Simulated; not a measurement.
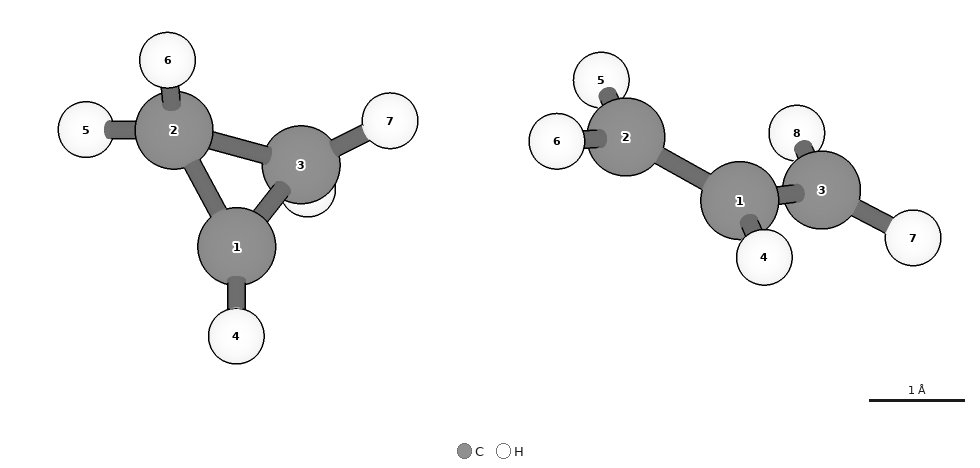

Two geometries of C₃H₅ (charge +1), drawn at one scale. One is the start of a relaxation, the other its converged end. The picture is a ball-and-stick view, seen at a tilt.

All numbers below come from RKS PBE0-D4/def2-TZVP. (force threshold 0.005 eV/Å; at most 200 steps)

**Which geometry has the lower energy?**

The right one is the relaxed one. The largest moves after the best rigid fit, 1.37 Å, are those of H6 and H7. By element the largest moves are H 1.37 Å, C 0.50 Å. Among the contacts that change: C2–C3 1.531 → 2.357 Å, C1–C2 1.412 → 1.375 Å, C1–H4 1.075 → 1.084 Å. Bonds break: C2–C3 (1.53 → 2.36 Å). Among the angles between lasting bonds that change: C2–C1–C3 65.7° → 118.0°, C2–C1–H4 147.1° → 121.0°, H7–C3–H8 109.1° → 117.3°. Over 19 geometry steps the energy falls by 125.9 kJ/mol. The largest force component goes from 0.51 to 0.0011 eV/Å.

The PBE0-D4/def2-TZVP relaxation behind this (8 atoms in its input) took 1.8 min on 2 threads of AMD EPYC. The command was `dft run in.yaml --threads 2 --pin off --events-out ev --progress --plain --max-ram 4352MiB`. The host was shared with other jobs. The program was a development build.
